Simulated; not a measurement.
# 1T-CoClBr under alpha-Ga2S3 ferroelectric layer, AB: dipole of the cell against applied field, fitted and tested on a withheld row

System: 1T-CoClBr under alpha-Ga2S3 ferroelectric layer, AB, 1 Br, 1 Co, 1 Cl, 3 S and 2 Ga in the cell. Cell as run: a = 3.600, b = 3.600, c = 30.334 Å, angles 90.0, 90.0, 120.0°, 8 atoms.

Method: plane-wave DFT, PBE-D3(BJ), built-in PAW; response to a field along the normal, atoms held. The program's warnings: dispersion switch in reach and xc potential rough in thin density. Semilocal functionals give gaps that are too small, and excitons are not included. Spin-orbit coupling is left out.

Results; the value marked ? is withheld:

| applied field (V/Å) | dipole of the cell (e·Å) |
| --- | --- |
| -0.05 | ? |
| 0 | -0.0646 |
| 0.05 | -0.0215 |
| 0.1 | 0.0217 |
| 0.2 | 0.1082 |
| 0.3 | 0.1949 |

Q: What dipole of the cell should the row at applied field = -0.05 V/Å hold? Fit a suitable law to the other rows.

**Law.** In a weak field the induced dipole is proportional to the field, so the points should lie on a straight line whose intercept is the permanent dipole. In symbols, p = c0 + c1 F, with dipole of the cell in e·Å.

**Fit.** Least squares on 5 rows: the means are 0.13 for F and 0.04774 for the value; the sums about the means are Sxx = 0.058 and Sxy = 0.050174. So c1 = Sxy/Sxx = 0.865069 and c0 = 0.04774 − c1 × 0.13 = -0.064719.

| applied field (V/Å) | computed | fit | computed − fit |
| --- | --- | --- | --- |
| 0 | -0.0646 | -0.06472 | 0.00012 |
| 0.05 | -0.0215 | -0.02147 | -0.00003 |
| 0.1 | 0.0217 | 0.02179 | -0.00009 |
| 0.2 | 0.1082 | 0.10829 | -0.00009 |
| 0.3 | 0.1949 | 0.19480 | 0.00010 |

The slope, 0.865 e Å²/V, is the response of the cell; times 14.40 eV Å it is a polarisability volume α of 12.5 Å³. Over the cell's area of 11.22 Å², 4πα/A = 14 Å, which in a slab model is d (1 − 1/ε).

**Prediction.** At applied field = -0.05 V/Å the law predicts -0.10797 e·Å. The computed value is -0.1076 e·Å, 0.00037 above the prediction (0.3 % of it). The row lies beyond the fitted rows, so this is an extrapolation. The miss is 4.1 times the rms residual of the fit, 0.00009.

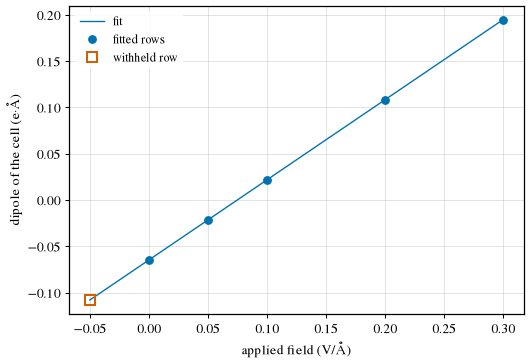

The rows, the fitted law and the withheld row.

Measured cost of this study's runs, whether or not they are used above (PBE-D3(BJ), spin-polarised, Ga2CoS3BrCl, 8 atoms, k-mesh 18×18×1, cutoff 420 eV), all on 4 threads of Arm Neoverse V2, shared host:

| run | runs | wall time |
| --- | --- | --- |
| SCF, bands and DOS | 2 | 88 to 92 s each |
| SCF and bands | 4 | 73 to 75 s each |

[Hosts, paths, dates, database ids (printed as entryN), source tags and the programs' standing remarks are cut or masked in the printed files.]

[Maps of the electrostatic potential energy from the program leave out the sawtooth potential of an applied field or a dipole correction, so their vacuum need not be flat; planar profiles and work functions include it.]
